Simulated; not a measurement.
# WS2 (bilayer, stacking AB' type, one sheet): optical response by level

Aim: the dielectric function of WS2 (bilayer, stacking AB' type, one sheet) in the independent-particle picture, and how it depends on the functional and on the gap. Plan: HSE06 for the gap; optics with PBE on 9×9×1; optics with r2SCAN on 9×9×1; optics with PBE and scissors to the HSE06 gap on 9×9×1; optics with PBE with spin-orbit coupling on 6×6×1.

Method: plane waves, PAW; no local fields, no excitons, in the unnamed code.

### 1 The structure to begin with

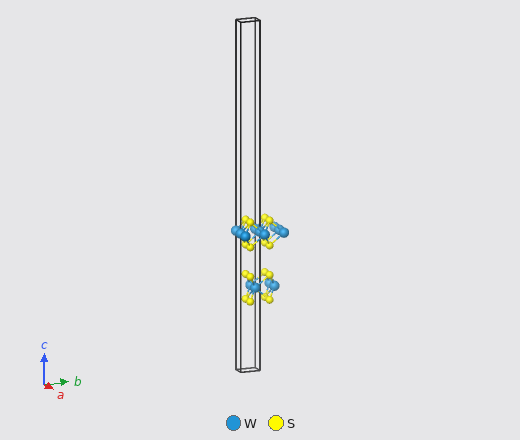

The starting structure, seen slightly off an axis (tungsten blue, sulfur yellow). 2×2×1 cells are drawn. Atoms on the faces are drawn again on the opposite ones.

Coordinates:

```
CELL_PARAMETERS angstrom
3.16885 0.00000 0.00000
-1.58443 2.74431 0.00000
0.00000 0.00000 43.90014
ATOMIC_POSITIONS crystal
W 0.33333 0.66667 0.24119
S 0.66667 0.33333 0.27679
S 0.66667 0.33333 0.20559
W 0.00000 0.00000 0.39662
S 0.66667 0.33333 0.43222
S 0.66667 0.33333 0.36102
```

The cell was relaxed beforehand with r2SCAN+rVV10; those runs aren't shown. No spin polarisation is used; should the compound be magnetic, its bands and low-energy spectrum would differ. The cell holds one sheet and vacuum, and is periodic in the plane alone; ε, where given, is a mean over the whole height of the cell, so ε₂ and ε₁ − 1 scale inversely with that height and aren't the sheet's own values. Spin-orbit coupling, which matters for W, is in the runs so named alone.

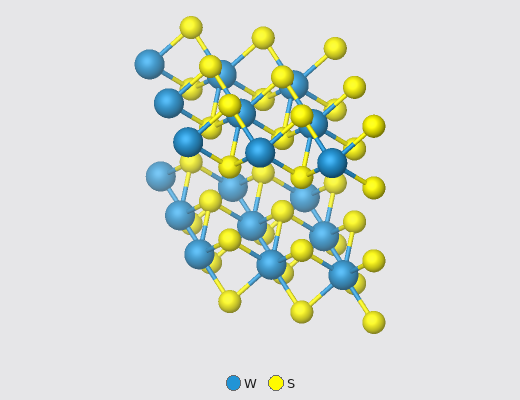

A patch of 3×3 cells of the sheet, seen at a slant, without the cell.

### 2 HSE06 levels at special points

File input.yaml:

```yaml
crystal:
  lattice:
    - [3.1688527592, 0.0, 0.0]
    - [-1.5844263796, 2.7443069903, 0.0]
    - [0.0, 0.0, 43.9001414432]
  atoms:
    - { symbol: W, position: [0.3333333333, 0.6666666667, 0.2411940825] }
    - { symbol: S, position: [0.6666666667, 0.3333333333, 0.2767946424] }
    - { symbol: S, position: [0.6666666667, 0.3333333333, 0.2055949194] }
    - { symbol: W, position: [0.0, 0.0, 0.3966170743] }
    - { symbol: S, position: [0.6666666667, 0.3333333333, 0.4322162374] }
    - { symbol: S, position: [0.6666666667, 0.3333333333, 0.3610165144] }
  periodic: [true, true, false]
kpoints:
  mp_grid: { grid: [6, 6, 1] }
  band_path:
    path: [[0.0, 0.0, 0.0], [0.5, 0.0, 0.0], [0.3333333333, 0.3333333333, 0.0]]
    npoints: 1
hamiltonian:
  xc: hse06
scf:
  occupations: { method: fixed }
  n_extra_bands: 5
output:
  forces: true
  stress: true
  eigenvalues: true
```

On the command line:

```sh
$ dft run input.yaml --threads 4 --pin off --max-ram 5529MiB --backend cpu --events-out ev --progress --plain --runs-dir out
```

Output:

```text
Warning: output.stress: scf.convergence.dr2_threshold = 1e-7 eV (the SCF's general default) is looser than the 6e-10 eV advised for a printed stress (1e-10 eV for each atom of the cell: 6). What an SCF threshold leaves in a stress goes as its square root, and in the free energy as the threshold itself, and one threshold admits the most on a small cell: of the crystals measured, under no hybrid functional and no lock of the moments, on runs that ended without the residual-converged pass, on stresses that held no estimate of that error, the worst erred by over 100 MPa in a component at 1e-7 eV an atom and by under 5 at 1e-10. Set scf.convergence.dr2_threshold to 6e-10 eV or tighter. The threshold is an SCF's pass mark: one that does not reach it within its budget of iterations ends unconverged, or closes short of it on a stop that the run arms, and scf.convergence.dr2_threshold's page says what that costs each kind of run
Warning: output.stress: scf.exx.energy_threshold = 1e-6 eV is looser than the 6e-8 eV advised for a stress under a hybrid functional (1e-8 eV for each atom of the cell: 6). Every SCF of the exchange loop can meet its threshold on dr2 while the loop round them stops early: no threshold on dr2 bounds what that leaves in the stress. Set scf.exx.energy_threshold to 6e-8 eV or tighter. The threshold is the loop's pass mark: a loop that does not reach it within its budget of cycles ends unconverged, and scf.exx.energy_threshold's page has the law
Warning: RAYON_NUM_THREADS=4 ignored (pool sized by the plan → 4); use --threads N
scf.n_extra_bands = 5 over 26 filled bands (N_el = 52.0): the run solves 31 bands
Engine: dft, aarch64-unknown-linux-gnu
Pseudopotentials: kind: paw
Pseudopotential: W, paw, valence charge 14, recommended cutoff 420 eV (normal), W.paw
Pseudopotential: S, paw, valence charge 6, recommended cutoff 420 eV (normal), S.paw
Functional definition: HSE06
  parameter a = 0.25
  parameter omega = 0.11/bohr
  exchange = pbe_x - a*pbe_x_sr(omega) + a*exact_x_sr(omega)
  correlation = pbe_c
davidson cushion auto → on  (no smearing: the cushion is to keep the highest requested band from converging to the state above it; pin scf.eigensolver.cushion to override)
Crystal: 6 atoms, lattice volume = 381.769 Å³
Basis set: ecut = 420 eV, 7407 PW (Γ), exchange–correlation on 48×48×600 points (8 copies of the dense FFT grid, shifted against one another)
Bands: 31, of which v1, the nominal top of the filled ones, is band 26 counted from 1 (25 counted from 0)
Symmetry: 12 space group operations
Space group: P-3m1 (ITA 164), of the structure as read, at distance tolerance 7.3e-5 Å
k-points: 7 of 36
Non-local potential: W, projectors of the file, l = 0: 3, l = 1: 2, l = 2: 2, l = 3: 1
Non-local potential: S, projectors of the file, l = 0: 2, l = 1: 2, l = 2: 2
PAW form: soft (Blöchl's): semilocal exchange-correlation on the pseudo side does not see the compensation charge
PAW frozen core: W, regenerated for the run's functional, and the local potential with it (the file was generated under x = pbe(κ = 0.804, μ = 0.2195149727645171), c = pbe(β = 0.06672455060314922))
PAW frozen core: S, regenerated for the run's functional, and the local potential with it (the file was generated under x = pbe(κ = 0.804, μ = 0.2195149727645171), c = pbe(β = 0.06672455060314922))
PAW one-centre angular grid: W, 590 points (default); XC on 64 Gauss nodes
PAW one-centre angular grid: S, 110 points (default); XC on 64 Gauss nodes
Initial density: superposition of atomic densities (neutral atoms: chi_scale 0, normalization atom), corrected by the library's trained network
Initial wavefunctions: pseudopotential atomic-orbital guess
Functional: x = pbe(κ = 0.804, μ = 0.2195149727645171), c = pbe(β = 0.06672455060314922), warm-up for x = pbe(κ = 0.804, μ = 0.2195149727645171) + 0.25 (exact − pbe) at short range (hse, ω = 0.20786987370883472 Å⁻¹), c = pbe(β = 0.06672455060314922); HSE06 as pw.x's `hse` composes it (authors' and Libxc's form: `xc: wpbeh`)
SCF iter   1: F=—  HF=-24382.810441 eV  |F-HF|=—  |Δ(HF+E_count)|=         —  Δρ=3.06e-3  dr2=2.44e-2  ethr=1.77e-3  ⟨swp⟩=8.4  Hψ=1140  notcnv=0
preconditioner: auto → none  [insulator: Δε(μ)=1.620 eV  Ē_g=8.308 eV  n_scr=26 (ndim 8)  ℏωp=11.4 eV  f_vac=0.689]
SCF iter   2: F=—  HF=-24382.834162 eV  |F-HF|=—  |Δ(HF+E_count)|=   2.37e-2  Δρ=2.18e-3  dr2=1.47e-1  ethr=4.69e-5  ⟨swp⟩=5.7  Hψ=781  notcnv=0  defer=1
SCF iter   3: F=—  HF=-24382.830688 eV  |F-HF|=—  |Δ(HF+E_count)|=   3.47e-3  Δρ=1.74e-3  dr2=9.54e-2  ethr=4.69e-5  ⟨swp⟩=5.0  Hψ=641  notcnv=0  defer=1
SCF iter   4: F=—  HF=-24382.825777 eV  |F-HF|=—  |Δ(HF+E_count)|=   4.91e-3  Δρ=9.04e-4  dr2=1.76e-2  ethr=4.69e-5  ⟨swp⟩=3.1  Hψ=517  notcnv=0
iter 5 solved again at ethr=2.08e-6 eV; its pass at ethr=3.39e-5 eV (dr2=1.08e-3 eV) is discarded
SCF iter   5: F=—  HF=-24382.825234 eV  |F-HF|=—  |Δ(HF+E_count)|=   5.43e-4  Δρ=3.48e-4  dr2=8.73e-4  ethr=2.08e-6  ⟨swp⟩=4.0  Hψ=1080  notcnv=0
eigensolver tolerance schedule: the retry pair's looser diagonalisation over-reported the residual by 0.24 of it (diagonalisation noise at 0.26 of the residual, at the tolerance the schedule requests for it); recorded, not acted on — ethr = c·dr2/N_el stays at c = 1.0e-1
SCF iter   6: F=-24382.825460 eV  HF=-24382.825408 eV  |F-HF|=5.20e-5  |Δ(HF+E_count)|=   1.74e-4  Δρ=1.30e-4  dr2=2.21e-5  ethr=1.68e-6  ⟨swp⟩=3.0  Hψ=507  notcnv=0
SCF 1 stopped early in 6 iterations: F = -24382.825460 eV  dr2 = 2.21e-5
Initial density: handed on by an earlier stage of this run
Initial wavefunctions: those handed on with the density
Functional: x = pbe(κ = 0.804, μ = 0.2195149727645171) + 0.25 (exact − pbe) at short range (hse, ω = 0.20786987370883472 Å⁻¹), c = pbe(β = 0.06672455060314922); HSE06 as pw.x's `hse` composes it (authors' and Libxc's form: `xc: wpbeh`)
Exchange kernel: α = 0.2500, screened, ω = 0.2079 Å⁻¹, Wigner–Seitz truncation, v(0) = 1044.3818 eV·Å³, q-mesh 6×6×1, nearest image of the exchange supercell L = 19.01 Å, pair-density grid 20×20×300, without the augmentation charges, whose exchange is taken in its separable form by FFT convolution over the k-point mesh (the finest that the files' search goes to), smooth part of the exact exchange by density-matrix convolution
Frozen-core exchange: fock
SCF iter   1: F=—  HF=-24386.926688 eV  |F-HF|=—  |Δ(HF+E_count)|=         —  Δρ=3.55e-3  dr2=8.05e-2  ethr=4.25e-7  ⟨swp⟩=8.9  Hψ=1341  notcnv=0
preconditioner: auto → none  [insulator: Δε(μ)=2.184 eV  Ē_g=9.728 eV  n_scr=26 (ndim 8)  ℏωp=11.4 eV  f_vac=0.690]
SCF iter   2: F=—  HF=-24386.919062 eV  |F-HF|=—  |Δ(HF+E_count)|=   7.63e-3  Δρ=2.61e-3  dr2=9.85e-2  ethr=4.25e-7  ⟨swp⟩=7.4  Hψ=1144  notcnv=0  defer=2
SCF iter   3: F=—  HF=-24386.902321 eV  |F-HF|=—  |Δ(HF+E_count)|=   1.67e-2  Δρ=8.92e-4  dr2=2.71e-3  ethr=4.25e-7  ⟨swp⟩=5.9  Hψ=934  notcnv=0
SCF iter   4: F=—  HF=-24386.916689 eV  |F-HF|=—  |Δ(HF+E_count)|=   1.44e-2  Δρ=5.74e-4  dr2=9.91e-4  ethr=4.25e-7  ⟨swp⟩=5.3  Hψ=847  notcnv=0  defer=1
SCF iter   5: F=—  HF=-24386.916394 eV  |F-HF|=—  |Δ(HF+E_count)|=   2.95e-4  Δρ=1.78e-4  dr2=8.22e-5  ethr=4.25e-7  ⟨swp⟩=4.0  Hψ=703  notcnv=0
SCF iter   6: F=—  HF=-24386.916377 eV  |F-HF|=—  |Δ(HF+E_count)|=   1.65e-5  Δρ=3.39e-5  dr2=5.20e-5  ethr=1.09e-7  ⟨swp⟩=3.0  Hψ=500  notcnv=0
SCF iter   7: F=—  HF=-24386.916886 eV  |F-HF|=—  |Δ(HF+E_count)|=   5.09e-4  Δρ=1.07e-4  dr2=7.80e-5  ethr=5.45e-9  ⟨swp⟩=5.6  Hψ=943  notcnv=0  defer=1
SCF iter   8: F=-24386.916868 eV  HF=-24386.916869 eV  |F-HF|=3.10e-7  |Δ(HF+E_count)|=   1.76e-5  Δρ=9.50e-6  dr2=1.13e-6  ethr=5.45e-9  ⟨swp⟩=4.4  Hψ=781  notcnv=0
SCF 2 stopped early in 8 iterations: F = -24386.916868 eV  dr2 = 1.13e-6
  Residual-converged pass: ⟨swp⟩=5.6  Hψ=838  notcnv=0  max |occ|·‖R‖ = 6.5e-6 eV (tolerance 6.7e-6 eV)  dr2=1.13e-6  dr2_onsite=1.48e-8  max |Δocc| = 0.0e0
hybrid outer 1: dexx = +1.665e-2 eV, tail = 2.85e-5 eV
Exchange kernel: α = 0.2500, screened, ω = 0.2079 Å⁻¹, Wigner–Seitz truncation, v(0) = 1044.3818 eV·Å³, q-mesh 6×6×1, nearest image of the exchange supercell L = 19.01 Å, pair-density grid 20×20×300, without the augmentation charges, whose exchange is taken in its separable form by FFT convolution over the k-point mesh (the finest that the files' search goes to), smooth part of the exact exchange by density-matrix convolution
Frozen-core exchange: fock
SCF iter   1: F=—  HF=-24386.916840 eV  |F-HF|=—  |Δ(HF+E_count)|=         —  Δρ=3.29e-5  dr2=5.78e-6  ethr=2.74e-7  ⟨swp⟩=3.1  Hψ=507  notcnv=0
preconditioner: auto → none  [insulator: Δε(μ)=2.149 eV  Ē_g=9.669 eV  n_scr=26 (ndim 8)  ℏωp=11.4 eV  f_vac=0.691]
SCF iter   2: F=—  HF=-24386.916839 eV  |F-HF|=—  |Δ(HF+E_count)|=   1.25e-6  Δρ=1.06e-5  dr2=5.24e-7  ethr=9.61e-9  ⟨swp⟩=3.7  Hψ=570  notcnv=0
SCF iter   3: F=—  HF=-24386.916841 eV  |F-HF|=—  |Δ(HF+E_count)|=   1.98e-6  Δρ=3.58e-6  dr2=7.29e-8  ethr=2.92e-10  ⟨swp⟩=6.0  Hψ=777  notcnv=0  defer=1
SCF iter   4: F=—  HF=-24386.916841 eV  |F-HF|=—  |Δ(HF+E_count)|=   1.61e-7  Δρ=1.61e-6  dr2=1.47e-8  ethr=7.52e-11  ⟨swp⟩=6.3  Hψ=642  notcnv=0  defer=1
SCF iter   5: F=—  HF=-24386.916841 eV  |F-HF|=—  |Δ(HF+E_count)|=   1.27e-9  Δρ=2.43e-7  dr2=2.87e-9  ethr=1.97e-11  ⟨swp⟩=3.3  Hψ=524  notcnv=0  defer=3
SCF iter   6: F=-24386.916841 eV  HF=-24386.916841 eV  |F-HF|=2.84e-9  |Δ(HF+E_count)|=   1.79e-8  Δρ=4.04e-7  dr2=3.60e-9  ethr=2.25e-12 (applied; sched 1.00e-12)  ⟨swp⟩=7.7  Hψ=829  notcnv=0
SCF 3 converged in 6 iterations: F = -24386.916841 eV  dr2 = 3.60e-9
  Residual-converged pass: ⟨swp⟩=4.0  Hψ=581  notcnv=0  max |occ|·‖R‖ = 7.4e-7 eV (tolerance 7.7e-7 eV)  dr2=3.59e-9  dr2_onsite=1.65e-11  max |Δocc| = 0.0e0
hybrid outer 2: dexx = +3.216e-6 eV, tail = 1.63e-8 eV, Δε = 3.59e-3 eV (about 9.00e-5 eV left of the loop's levels), ΔF = 2.38e-3 eV/Å (tail 1.66e-3)
Exchange kernel: α = 0.2500, screened, ω = 0.2079 Å⁻¹, Wigner–Seitz truncation, v(0) = 1044.3818 eV·Å³, q-mesh 6×6×1, nearest image of the exchange supercell L = 19.01 Å, pair-density grid 20×20×300, without the augmentation charges, whose exchange is taken in its separable form by FFT convolution over the k-point mesh (the finest that the files' search goes to), smooth part of the exact exchange by density-matrix convolution
Frozen-core exchange: fock
SCF iter   1: F=—  HF=-24386.916841 eV  |F-HF|=—  |Δ(HF+E_count)|=         —  Δρ=8.47e-7  dr2=6.23e-9  ethr=1.57e-10  ⟨swp⟩=5.7  Hψ=556  notcnv=0
SCF iter   2: F=—  HF=-24386.916841 eV  |F-HF|=—  |Δ(HF+E_count)|=  8.77e-10  Δρ=7.21e-7  dr2=2.77e-8  ethr=1.02e-11  ⟨swp⟩=4.7  Hψ=625  notcnv=0
SCF iter   3: F=-24386.916841 eV  HF=-24386.916841 eV  |F-HF|=2.18e-10  |Δ(HF+E_count)|=   1.88e-9  Δρ=1.09e-7  dr2=2.17e-10  ethr=1.02e-11  ⟨swp⟩=3.9  Hψ=565  notcnv=0  defer=1
SCF 4 converged in 3 iterations: F = -24386.916841 eV  dr2 = 2.17e-10
  Residual-converged pass: ⟨swp⟩=5.4  Hψ=737  notcnv=0  max |occ|·‖R‖ = 4.2e-7 eV (tolerance 4.4e-7 eV)  dr2=2.20e-10  dr2_onsite=3.63e-12  max |Δocc| = 0.0e0
hybrid outer 3: dexx = +6.595e-10 eV, tail = 4.45e-10 eV, Δε = 4.98e-5 eV (about 9.75e-6 eV left of the loop's levels), ΔF = 1.29e-4 eV/Å (tail 4.09e-4)
NSCF: frozen V_eff on 3 k-points
hybrid SCF converged: 3 outer / 17 inner (+6 warm-up), last move |dexx| = 6.59e-10 eV, tail = 4.45e-10 eV
Stability not checked: this state was not tested for a lower state beside it, because the functional holds exact exchange (a hybrid, or Hartree-Fock), whose exchange loop this test does not read (fock_operator; see scf.lower_state_search)
Free energy (F): -24386.916841 eV
Frozen-core exchange: fock
Harris-Foulkes:  -24386.916841 eV  (|F-HF|=2.18e-10)
Internal energy: -24386.916841 eV  (E = F + TS)
E sigma→0 (E₀):  -24386.916841 eV
Fermi energy:    -5.926501 eV
--- Per-component energies (eV) ---
  E_band       = -1337.064438
  E_kinetic    = 1328.467539
  E_local      = -195819.661494  (includes V_loc(G=0)·N_el)
  E_nonlocal   = 115.811109
  E_hartree    = 97110.870932
  E_xc         = -737.787848
  E_vxc        = -661.669493  (∫ρ·V_xc dr)
  E_exx        = -126.640977  (= α·E_x^exact, valence–valence)
  E_paw        = -19587.485877  (= ΣΔE_a)
  E_vpaw       = -268.471953  (= ΣTr[D̂ρ^β])
  E_aug_tail   = -0.000119  (compensation charges beyond the density's cutoff)
  E_ewald      = 93335.728965
  E_core_change = -6.219070  (= ΣΔE_core)
  E_smearing   = -0.000000  (= −TS)
  E_closure    = 0.000000  (closes the sum)
  Σ components = -24386.916841   (vs F -24386.916841, Δ=0.00e0)
--- Forces (eV/Å), atoms counted from 1 ---
  atom   1  W     -0.00000000    -0.00000000    -0.01606351
  atom   2  S      0.00000000     0.00000000    -0.25704681
  atom   3  S      0.00000000     0.00000000     0.18562227
  atom   4  W      0.00000000     0.00000000     0.01606351
  atom   5  S     -0.00000000    -0.00000000    -0.18562227
  atom   6  S     -0.00000000    -0.00000000     0.25704681
  max |Σ_I F_I| component: 9.25e-18 eV/Å
--- 2D stress c σ (N/m, compression-positive) ---
       -2.065433       0.000000       0.000000
        0.000000      -2.065433       0.000000
        0.000000       0.000000       0.000000
  P = ½ c Tr σ = -2.0654 N/m
--- Band table (eV; the first three rows and the last of 7) ---
  k-point 0: bands = ["-83.9240", "-83.9240", "-46.8264", "-46.8264", "-46.6101", "-46.6101", "-46.6101", "-46.6101", "-22.6431", "-22.6093", "-20.8221", "-20.7528", "-13.4800", "-13.2451", "-9.4427", "-9.4427", "-9.4390", "-9.4390", "-8.9495", "-8.3126", "-7.9858", "-7.9858", "-7.9783", "-7.9783", "-6.3699", "-5.9265", "-2.4778", "-2.4778", "-2.4554", "-2.4554", "-2.3387"]
  k-point 1: bands = ["-83.9182", "-83.9182", "-46.8063", "-46.8063", "-46.7220", "-46.7220", "-46.6360", "-46.6359", "-22.1485", "-22.1139", "-20.6430", "-20.5803", "-12.9099", "-12.6730", "-10.5424", "-10.5316", "-9.8836", "-9.6454", "-8.9675", "-8.9613", "-8.6676", "-8.6589", "-7.9921", "-7.6583", "-6.6696", "-6.4382", "-3.2181", "-2.9294", "-2.7148", "-2.6783", "-2.5783"]
  k-point 2: bands = ["-83.9065", "-83.9065", "-46.9402", "-46.9402", "-46.7655", "-46.7655", "-46.6873", "-46.6873", "-20.9905", "-20.9556", "-20.2339", "-20.1866", "-12.7265", "-12.6806", "-11.4009", "-11.2706", "-11.2505", "-11.1647", "-9.6525", "-9.6425", "-8.5847", "-8.2457", "-8.0506", "-8.0345", "-7.5539", "-7.4834", "-2.9904", "-2.8698", "-2.8453", "-2.7022", "-1.7132"]
  k-point 6: bands = ["-83.8978", "-83.8978", "-46.9270", "-46.9270", "-46.9016", "-46.9016", "-46.7351", "-46.7351", "-19.9051", "-19.8708", "-19.8054", "-19.7718", "-12.6738", "-12.6738", "-12.2450", "-12.2450", "-11.2304", "-11.2304", "-10.7514", "-10.5205", "-9.8756", "-9.8756", "-9.0962", "-8.7697", "-6.1254", "-6.1254", "-3.7774", "-3.7774", "-1.9830", "-1.9830", "-1.3358"]
  the weakly bound empty levels are not read free of the cell's end (exact_exchange)
```

Wall time 4.9 min (4 threads of Arm Neoverse N1, shared host); peak memory 5 GiB.

HSE06 puts the least direct gap over the mesh and the named points at 2.348 eV, and the least gap at 2.149 eV.

(Continued in part 2 of 4.)
